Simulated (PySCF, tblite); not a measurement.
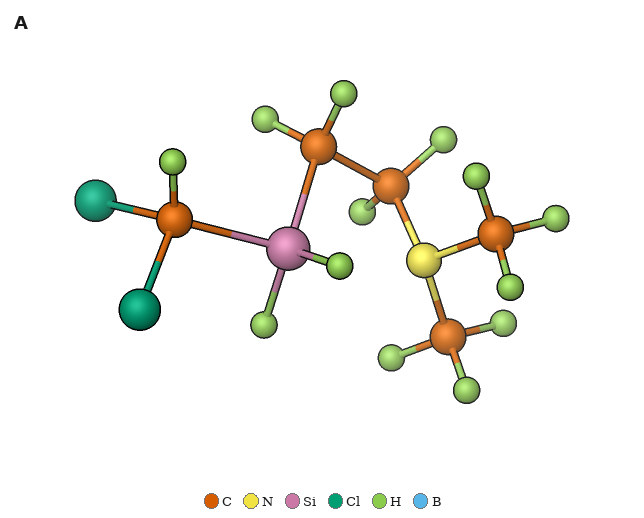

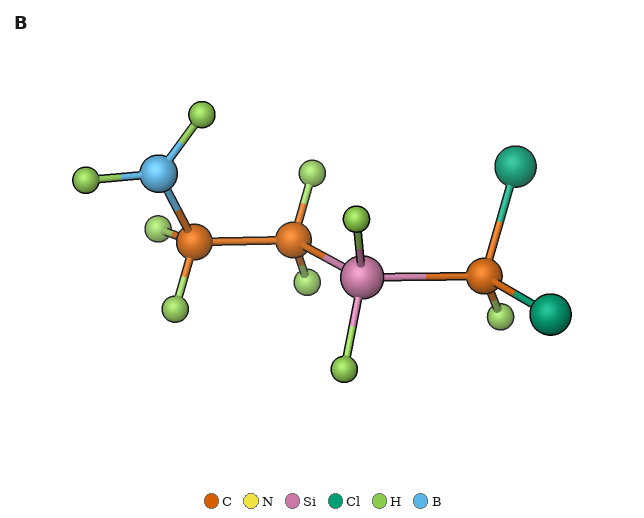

Two related species, optimised with GFN2-xTB; properties computed with PySCF 2.14.0. Both: charge 0, singlet.

Identify both.

A is C5H13Cl2NSi (CN(C)CC[SiH2]C(Cl)Cl), B is C3H9BCl2Si (BCC[SiH2]C(Cl)Cl).

Compare them. With PBE0/pcSseg-1: dipole moment (D), HOMO–LUMO gap (eV), HOMO energy (Kohn–Sham orbital) (eV), shielding of Si (ppm), Hirshfeld charge of Si (e), IAO charge of Si (e). With GFN2-xTB: mean Si–C length (Å), mean Si–H length (Å).

| quantity | A | B |
| --- | --- | --- |
| dipole moment (D) | 5.67 | 2.88 |
| HOMO–LUMO gap (eV) | 7.63 | 6.35 |
| HOMO energy (Kohn–Sham orbital) (eV) | −7.03 | −8.00 |
| shielding of Si (ppm) | 413.4 | 371.0 |
| Hirshfeld charge of Si (e) | 0.27 | 0.32 |
| IAO charge of Si (e) | 0.77 | 0.77 |
| mean Si–C length (Å) | 1.926 | 1.912 |
| mean Si–H length (Å) | 1.462 | 1.464 |

Each is one conformer, and GFN2-xTB frequency runs at these geometries show minima.

The geometry is semi-empirical. Around B, Si such bond lengths and angles can be off by a tenth of an ångström or more and by several degrees, and values that hang on the shape move with them.

Wall times with 16 to 22 atoms in the input: PBE0/pcSseg-1 NMR shielding in PySCF (2 runs), 51 s to 1.7 min each. They ran on one thread of Arm Neoverse N1. Each time covers all that its run computed. The hosts were shared with other jobs.
